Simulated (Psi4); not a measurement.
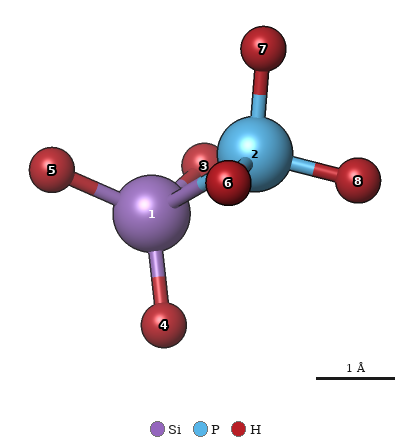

The input geometry (ball-and-stick view, seen at a tilt; atoms are numbered from 1 in the order of the input).

# Field calculation of SiPH6 (charge +1)

SiPH6, charge +1, set up with HF/3-21G, RHF, in an applied electric field (Psi4 1.11).

The geometry comes from this level: GFN2-xTB.

## Input file (job.inp)
```
memory 1600 mb

molecule system {
  1 1
  Si    -0.470960     0.566370    -1.099950
  P      0.365010    -0.443380     0.859200
  H     -0.094330    -0.437370    -2.091670
  H     -1.888550     0.663780    -0.763060
  H      0.295360     1.809660    -1.096990
  H      0.210770     0.229090     2.051630
  H      1.715080    -0.712290     0.918170
  H     -0.132380    -1.675860     1.222670
  units angstrom
  symmetry c1
  no_reorient
  no_com
}

set globals {
  basis 3-21G
  scf_type cd
  perturb_h true
  perturb_with dipole
  perturb_dipole [0.0, 0.0, 0.002]
  soscf true
  puream false
  screening density
}

energy('scf')
print_variables()
```

Launched with:
```bash
psi4 -n 1 job.inp job.out
```

## What the program printed
```
Psi4 1.11 release

   => Loading Basis Set <=

    Name: 3-21G
    Role: ORBITAL
    Keyword: BASIS

         ---------------------------------------------------------
                                   SCF
                              RHF Reference
                        1 Threads,   1525 MiB Core
         ---------------------------------------------------------

  ==> Geometry <==

    Molecular point group: c1
    Full point group: C1

    Geometry (in Angstrom), charge = 1, multiplicity = 1:

       Center              X                  Y                   Z               Mass
    ------------   -----------------  -----------------  -----------------  -----------------
         SI          -0.470960000000     0.566370000000    -1.099950000000    27.976926534650
         P            0.365010000000    -0.443380000000     0.859200000000    30.973761998420
         H           -0.094330000000    -0.437370000000    -2.091670000000     1.007825032230
         H           -1.888550000000     0.663780000000    -0.763060000000     1.007825032230
         H            0.295360000000     1.809660000000    -1.096990000000     1.007825032230
         H            0.210770000000     0.229090000000     2.051630000000     1.007825032230
         H            1.715080000000    -0.712290000000     0.918170000000     1.007825032230
         H           -0.132380000000    -1.675860000000     1.222670000000     1.007825032230

  Running in c1 symmetry.

  Rotational constants: A =      1.57386  B =      0.16270  C =      0.16270 [cm^-1]
  Rotational constants: A =  47183.07935  B =   4877.69508  C =   4877.50860 [MHz]
  Nuclear repulsion =   97.132203012980199

  Charge       = 1
  Multiplicity = 1
  Electrons    = 34
  Nalpha       = 17
  Nbeta        = 17

  ==> Algorithm <==

  SCF Algorithm Type is CD.
  DIIS enabled.
  MOM disabled.
  Fractional occupation disabled.
  Guess Type is SAD.
  Energy threshold   = 1.00e-06
  Density threshold  = 1.00e-06
  Integral threshold = 1.00e-12

  ==> Primary Basis <==

  Basis Set: 3-21G
    Blend: 3-21G
    Number of shells: 26
    Number of basis functions: 38
    Number of Cartesian functions: 38
    Spherical Harmonics?: false
    Max angular momentum: 1

RuntimeError:
Fatal Error: SCREENING=DENSITY has not been implemented for CD.

Printing out the relevant lines from the Psithon --> Python processed input file:
    core.set_global_option("PERTURB_WITH", "dipole")
    core.set_global_option("PERTURB_DIPOLE", [0.0, 0.0, 0.002])
    core.set_global_option("SOSCF", "true")
    core.set_global_option("PUREAM", "false")
    core.set_global_option("SCREENING", "density")
--> energy('scf')
    print_variables()

!----------------------------------------------------------------------------------!
!                                                                                  !
! Fatal Error: SCREENING=DENSITY has not been implemented for CD.                  !
!                                                                                  !
!----------------------------------------------------------------------------------!

    Psi4 run time: 0:00:00.17
```

## What the run reported

```json
{"quantity": "outcome", "value": "refused by the program"}
{"quantity": "hardware", "value": "1 thread of Intel Xeon (Granite Rapids), 64 GiB of memory available, shared host"}
```

## Diagnosis

Settings chosen away from the usual ones: soscf set to true; puream set to false; screening set to density. The program refused the input: “Fatal Error: SCREENING=DENSITY has not been implemented for CD.”

Timing: the Psi4 run behind this (8 atoms in its input) lasted 0.95 s of wall time on one thread of Intel Xeon 6975P-C (Granite Rapids). The machine was shared with other jobs.
